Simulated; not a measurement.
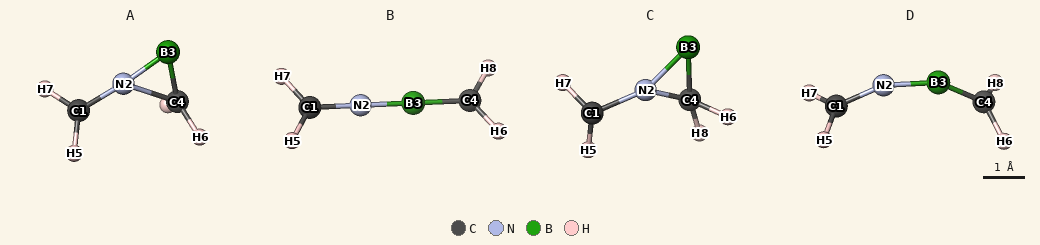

4 geometries from one relaxation of C2H4BN, in shuffled order. The picture is a ball-and-stick view, seen at a tilt.



All numbers below come from RKS PBE-D4/def2-SVP. (force threshold 0.03 eV/Å; at most 250 steps)

Q: Order the frames from highest to lowest energy.

A: C, A, D, B. They are steps 0, 14, 22, 30, at +5.972 eV, +3.204 eV, +0.689 eV relative to the last. The largest move after the best rigid fit is that of H8, 2.00 Å. By element the largest moves are H 2.00 Å, B 1.61 Å, C 0.99 Å, N 0.74 Å. Among the contacts that change: N2–C4 1.268 → 2.740 Å, N2–B3 1.524 → 1.320 Å, B3–C4 1.597 → 1.420 Å, C1–N2 1.434 → 1.272 Å. Bonds break: N2–C4 (1.27 → 2.74 Å). Among the angles between lasting bonds that change: N2–B3–C4 47.9° → 180.0°, B3–C4–H8 168.3° → 122.3°, H6–C4–H8 70.6° → 115.4°. The energy falls by 5.972 eV in 29 accepted moves (30 points after the start). The largest force component goes from 8.9 to 0.0061 eV/Å. The line search rejected the trial step at point 9 of the run, counted from 0. Cost: 62 s on 2 threads of Intel Xeon @ 2.50GHz (shared host).
